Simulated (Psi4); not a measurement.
## Run report: B2H4F (charge −1), single-point calculation

- system: B2H4F, charge −1, SMILES B[BH2-]F
- method: M06-2X/aug-cc-pVDZ, RKS (Psi4 1.11)

The geometry comes from this level: GFN2-xTB.

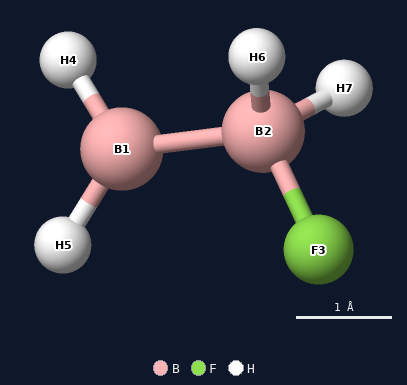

The structure as given in the input (ball-and-stick view, seen at a tilt; atoms are numbered from 1 in the order of the input).

The input (job.dat):
```
memory 1600 mb

molecule molecule1 {
  -1 1
  B     -1.05350342    -1.03383137    -1.14630787
  B      0.69704438     0.74120728     0.82157733
  F      3.46520969     0.41022175     0.56502811
  H     -3.31250092    -0.92262099    -1.11289751
  H     -0.31273078    -2.50222416    -2.69159361
  H      0.21163043     0.28419591     3.06014690
  H      0.30483172     3.02307047     0.50406555
  units au
  symmetry c1
}

set basis aug-cc-pVDZ
set puream true
set scf_type cd
set dft_radial_points 99
set dft_spherical_points 590
set cholesky_tolerance 0.001

e_tot, wfn = energy("m06-2x", return_wfn=True)
print_variables()
```

Run as:
```bash
psi4 job.dat job.out -n 1
```

Output:
```
Psi4 1.11 release

   => Loading Basis Set <=

    Name: AUG-CC-PVDZ
    Role: ORBITAL
    Keyword: BASIS

         ---------------------------------------------------------
                                   SCF
                              RKS Reference
                        1 Threads,   1525 MiB Core
         ---------------------------------------------------------

  ==> Geometry <==

    Molecular point group: c1
    Full point group: C1

    Geometry (in Bohr), charge = -1, multiplicity = 1:

       Center              X                  Y                   Z               Mass
    ------------   -----------------  -----------------  -----------------  -----------------
         B           -2.358235679840    -1.132691260768    -1.299863345957    11.009305360000
         B           -0.607687879840     0.642347389232     0.668021854043    11.009305360000
         F            2.160477430160     0.311361859232     0.411472634043    18.998403162730
         H           -4.617233179840    -1.021480880768    -1.266452985957     1.007825032230
         H           -1.617463039840    -2.601084050768    -2.845149085957     1.007825032230
         H           -1.093101829840     0.185336019232     2.906591424043     1.007825032230
         H           -0.999900539840     2.924210579232     0.350510074043     1.007825032230

  Running in c1 symmetry.

  Rotational constants: A =      1.24951  B =      0.27193  C =      0.23570 [cm^-1]
  Rotational constants: A =  37459.47245  B =   8152.30262  C =   7066.24927 [MHz]
  Nuclear repulsion =   54.246339671864021

  Charge       = -1
  Multiplicity = 1
  Electrons    = 24
  Nalpha       = 12
  Nbeta        = 12

  ==> Algorithm <==

  SCF Algorithm Type is CD.
  DIIS enabled.
  MOM disabled.
  Fractional occupation disabled.
  Guess Type is SAD.
  Energy threshold   = 1.00e-06
  Density threshold  = 1.00e-06
  Integral threshold = 1.00e-12

  ==> Primary Basis <==

  Basis Set: AUG-CC-PVDZ
    Blend: AUG-CC-PVDZ
    Number of shells: 47
    Number of basis functions: 105
    Number of Cartesian functions: 111
    Spherical Harmonics?: true
    Max angular momentum: 2

  ==> DFT Potential <==

   => LibXC <=

    Version 7.1.2

   => Composite Functional: M06-2X <=

    Deriv               =              1
    GGA                 =           TRUE
    Meta                =           TRUE

    Exchange Hybrid     =           TRUE
    MP2 Hybrid          =          FALSE

   => Exchange Functionals <=

    1.0000   XC_HYB_MGGA_X_M06_2X

   => Exact (HF) Exchange <=

    0.5400               HF

   => Correlation Functionals <=

    1.0000   XC_MGGA_C_M06_2X

   => LibXC Density Thresholds  <==

    XC_MGGA_C_M06_2X:  1.00E-12
    XC_HYB_MGGA_X_M06_2X:  1.00E-15

   => Molecular Quadrature <=

    Radial Scheme          =       TREUTLER
    Pruning Scheme         =           NONE
    Nuclear Scheme         =       TREUTLER

    Blocking Scheme        =         OCTREE
    BS radius alpha        =              1
    Pruning alpha          =              1
    Radial Points          =             99
    Spherical Points       =            590
    Total Points           =         394135
    Total Blocks           =           2877
    Max Points             =            256
    Max Functions          =            105
    Weights Tolerance      =       1.00E-15

  ==> Integral Setup <==

RuntimeError:
Fatal Error: Disk algorithm for CD JK not implemented.

Printing out the relevant lines from the Psithon --> Python processed input file:
    core.set_global_option("PUREAM", "true")
    core.set_global_option("SCF_TYPE", "cd")
    core.set_global_option("DFT_RADIAL_POINTS", 99)
    core.set_global_option("DFT_SPHERICAL_POINTS", 590)
    core.set_global_option("CHOLESKY_TOLERANCE", 0.001)
--> e_tot, wfn = energy("m06-2x", return_wfn=True)
    print_variables()

!----------------------------------------------------------------------------------!
!                                                                                  !
! Fatal Error: Disk algorithm for CD JK not implemented.                           !
!                                                                                  !
!----------------------------------------------------------------------------------!

    Psi4 run time: 0:00:00.62
```

What the run reported:

```tsv
quantity	value
outcome	refused by the program
hardware	1 thread of Intel Xeon (Sapphire Rapids), 64 GiB of memory available, shared host
```

What went wrong:

The program refused the input: “Fatal Error: Disk algorithm for CD JK not implemented.”

Cost: the Psi4 run behind this (7 atoms in its input) lasted 1.5 s of wall time on one thread of Intel Xeon Platinum 8488C (Sapphire Rapids). The machine was shared with other jobs.
